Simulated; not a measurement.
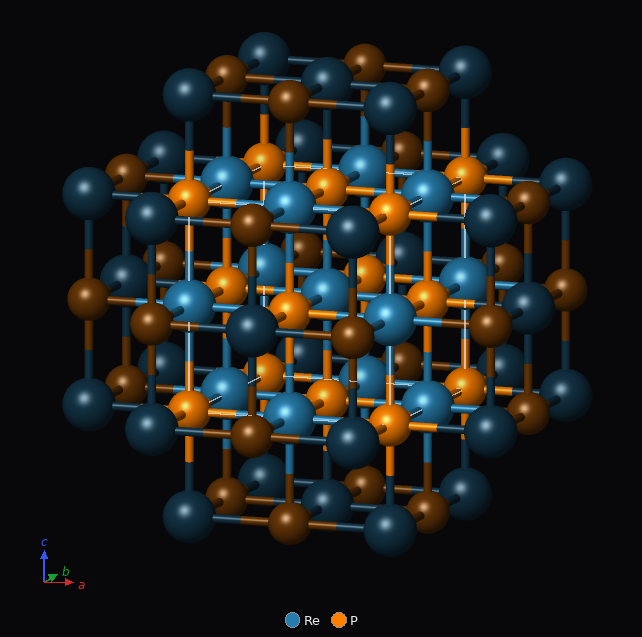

Shown here is a ball-and-stick view of the crystal, taken slightly off an axis. The parallelepiped is the conventional unit cell. Atoms just outside the outline that bond to atoms inside are added, in fainter colours.

ReP, rock salt (NaCl type), space group Fm-3m (No. 225), a = 4.916 Å, b = 4.916 Å, c = 4.916 Å, α = 90.00°, β = 90.00°, γ = 90.00°. Starting structure: a structure type filled with these elements by a generator (whether the compound takes this form wasn't checked). Earlier steps of the study, as a rule a relaxation of our own, may have changed the cell and positions, so they can lie some per cent off the listed ones. A calculation with the program used it as input.

This one geometry was computed with an electronic-structure code (DFT, plane waves, PAW) at five levels of theory: r2SCAN, PBE, PBEsol, PBE with spin-orbit coupling and LDA.

### Which level gives the highest pressure at this volume, and what does that say about its equilibrium volume?

Highest: PBE with spin-orbit coupling (1.3 GPa), which points to the largest equilibrium volume. Lowest, with the smallest volume: LDA (-9.9 GPa). Levels within 0.5 GPa of each other can't be told apart.

### How does the band gap change with the level of theory?

All levels give a metal.

### Collect the results in a table.

| level | cutoff (eV) | k-mesh of the run's cell | gap (eV) | pressure (GPa) |
| --- | --- | --- | --- | --- |
| r2SCAN | 500 | 12×12×12 | metal | -3.3 |
| PBE | 420 | 12×12×12 | metal | 0.0 |
| PBEsol | 420 | 12×12×12 | metal | -6.5 |
| PBE with spin-orbit coupling | 420 | 12×12×12 | metal | 1.3 |
| LDA | 420 | 12×12×12 | metal | -9.9 |

Gaps are taken on the k-mesh, the band path or extra points of each run.

Wall-clock times with 2 atoms in the input: LDA single point, 0.96 s; PBEsol single point, 0.99 s; r2SCAN single point, 2.6 s; PBE single point with spin-orbit coupling, 6.6 s; PBE single point, 8.9 s. They ran on 2 threads of Arm Neoverse V2. Launch command: `dft run input.yaml --threads 2 --pin off --max-ram 2662MiB --backend cpu --events-out ev --progress --plain --runs-dir out`. The times give a sense of scale, and aren't a controlled comparison. The hosts were shared, and the program was a development build.
